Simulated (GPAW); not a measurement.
# CH4GaN (SMILES C=[N][GaH2]) at PBE/real-space grid (scalar-relativistic datasets)

We compute the charge distribution of CH4GaN. 

The calculation is run with GPAW 26.7.0.

5 further runs of the same task are left out: 2 that didn't finish, 3 set aside as unsound or not needed.

### 1 The structure to begin with

The species is CH4GaN (7 atoms), meant as a singlet with charge 0. As SMILES, `C=[N][GaH2]`. The shape is that of a PBE0-D4/def2-TZVP optimisation.

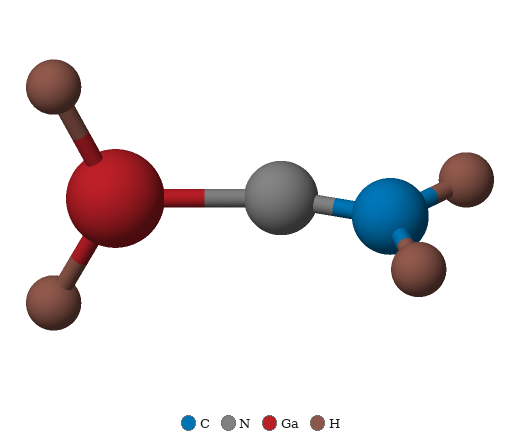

The structure, seen from a chosen angle (carbon blue, nitrogen grey, gallium red, hydrogen brown).

### 2 The charge distribution at PBE/real-space grid (scalar-relativistic datasets)

The input, molecule.py:

```python
import numpy as np
from ase import Atoms
from ase.units import Bohr, Debye
from gpaw import GPAW

# Set up the molecule
positions_bohr = np.array(
              [[ -2.115926,   0.187272,  -1.852499],
               [ -0.588272,  -0.265884,  -0.128312],
               [  2.158634,  -0.188406,   1.886892],
               [ -1.783712,   1.612881,  -3.332154],
               [ -3.924583,  -0.830157,  -2.003299],
               [  1.966449,   1.582457,   4.226372],
               [  4.287411,  -2.097974,   1.203189]])
system = Atoms(['C', 'N', 'Ga', 'H', 'H', 'H', 'H'], positions=positions_bohr * Bohr)
system.center(vacuum=4.5)

# Ground state
calc = GPAW(mode='fd', h=0.18, xc='PBE', maxiter=150, txt='-')
system.calc = calc

energy = system.get_potential_energy()
print(f'Energy                  {energy:.5f} eV')
forces = system.get_forces()
print('Forces (eV/Ang)')
for symbol, f in zip(system.symbols, forces):
    print(f'{symbol:2} {f[0]:9.4f} {f[1]:9.4f} {f[2]:9.4f}')
dipole = system.get_dipole_moment() / Debye
print(f'Dipole                  {np.linalg.norm(dipole):.3f} D')
homo, lumo = calc.get_homo_lumo()
print(f'HOMO                    {homo:.3f} eV')
print(f'LUMO: {lumo:.3f} eV')
print(f'Gap: {lumo - homo:.3f} eV')
```

On the command line:

```bash
$ python molecule.py
```

Output:

```text
[...]
Number of symmetries: 1
[...]
  Number of IBZ points: 1
[...]
Spin-components: 1 (collinear spins)
Bands:           14
[...]
  Valence electrons: 16.0
[...]
  Grid points: [76 60 72]
  Charge: 0.0  # |e|
[...]
    cutoffs:
[...]
occupation numbers:
  # Zero width
[...]
xc functional:
  name: PBE with 2 nearest neighbor stencil
[...]
|iter     |     time |      energy | eigst |  dens |
[...]
|iter:   1| 00:00:03 |  -35.746550 | +1.24 |       |
[...]
|iter:  14| 00:00:20 |  -32.236751c| -7.68c| -5.71c|
Converged in 14 steps
[...]
Energy contributions relative to reference atoms: (reference = -55443.981798)
Energy contributions:
  Kinetic:          50.190054
  Coulomb:         -51.609649
  Zero:              0.528052
  External:          0.000000
  Xc:              -31.345207
  Entropy:           0.000000
  Spinorbit:         0.000000
  ----------------------------
  Free energy:     -32.236751
  Extrapolated:    -32.236751
dipole moment: (-0.086361, 0.095671, -0.182096)  # |e|*Ang
Fermi level: -3.616
Eigenvalues  # (at kpt = [0.000, 0.000, 0.000])
| band index |      eig [eV] | occ [0-2] |
|------------|---------------|-----------|
|          0 |       -22.146 |     2.000 |
|          1 |       -14.948 |     2.000 |
|          2 |       -12.153 |     2.000 |
|          3 |       -11.224 |     2.000 |
|          4 |        -9.095 |     2.000 |
|          5 |        -8.763 |     2.000 |
|          6 |        -7.258 |     2.000 |
|          7 |        -5.423 |     2.000 |
|          8 |        -1.809 |     0.000 |
|          9 |        -1.739 |     0.000 |
|         10 |        -0.218 |     0.000 |
|         11 |        -0.063 |     0.000 |
[...]
Gap: 3.614 eV
Transition (v -> c):
[...]
Forces (eV/Ang)
C    -0.3325    0.1098   -0.3960
N    -0.5069   -0.1777   -0.1705
Ga    0.8527    0.0979    0.5538
H     0.0301    0.1684   -0.1847
H    -0.2233   -0.1225   -0.0261
H    -0.0551    0.2267    0.3146
H     0.2581   -0.2721   -0.1011
Dipole                  1.072 D
HOMO                    -5.423 eV
LUMO: -1.809 eV
Gap: 3.614 eV
```

It took 20 s on 1 thread of Arm Neoverse V2, shared host; peak memory 0.77 GiB.

### 3 Results

At PBE/real-space grid (scalar-relativistic datasets):

| quantity | value |
| --- | --- |
| energy as printed (from the program's reference atoms) | -32.2368 eV |
| dipole moment | 1.07 D |
| HOMO energy | -5.42 eV |
| LUMO energy | -1.81 eV |
| HOMO–LUMO gap | 3.61 eV |
| largest force on an atom | 1.021 eV/Å |

The largest force is 1.02 eV/Å: the shape isn't a stationary point for this species at this level.
